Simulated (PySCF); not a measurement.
Input file:

```
{"job": {"kind": "nmr", "xc": "PBE0", "basis": "pcSseg-1"}, "charge": 0, "multiplicity": 1}
C      3.186838     0.982624     0.251633
C      2.659347    -0.221635     0.129869
C      1.423240    -0.676954     0.823609
Si    -0.015368    -0.851099    -0.410719
C     -1.768301    -1.100769     0.317645
C     -2.281515     0.140275    -0.453983
C     -3.023409     1.043553     0.376408
N     -3.578750     1.766784     1.068486
C     -0.937686     0.739028    -0.942297
H      4.076370     1.273718    -0.279510
H      2.751935     1.728084     0.897147
H      3.115749    -0.951938    -0.525319
H      1.603142    -1.647303     1.287554
H      1.159109     0.026860     1.613650
H      0.301984    -1.759772    -1.518739
H     -1.841617    -0.959136     1.394658
H     -2.310064    -2.009336     0.070550
H     -2.907758    -0.156596    -1.298415
H     -0.949941     1.015293    -1.993275
H     -0.668451     1.628998    -0.375093
```

Launched as:

```sh
OMP_NUM_THREADS=1 python probes_run.py task.json out
```

Geometry: GFN2-xTB.

All numbers below come from PBE0/pcSseg-1, SCF density, gas phase, non-relativistic (PySCF 2.14.0).

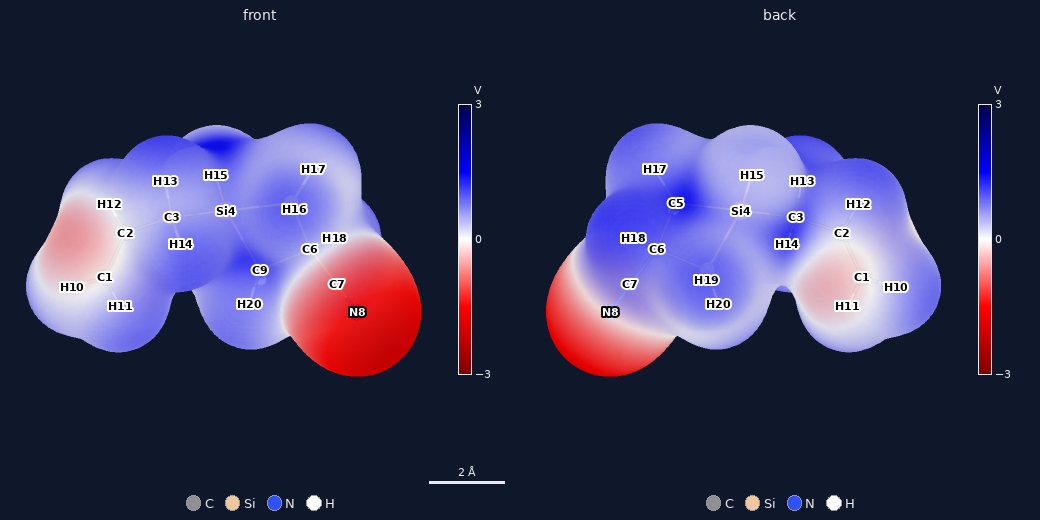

C7H11NSi. The molecular electrostatic potential painted on the density surface at 0.002 e/bohr³, seen from the front and from behind; the colour scale runs from red (negative) to blue (positive).

Q: Which sites attract a positive test charge, and which a negative one?

A: A positive charge is drawn to the negative regions and a negative charge to the positive ones. The most negative region (about −2.0 V, or −46 kcal/mol for a unit charge) lies over N8, the most positive (about +1.4 V, or +32 kcal/mol for a unit charge) over Si4 and C6. N8 is a likely acceptor of a hydrogen bond.

Q: How polar is the molecule by this calculation?

A: Its dipole moment is 4.34 D.

Timing: the PBE0/pcSseg-1 NMR shielding run behind this (20 atoms in its input) took 75 s (wall time) on one thread of Intel Xeon at 2.7 GHz, with a peak memory of 1 GiB. The host was shared with other jobs.
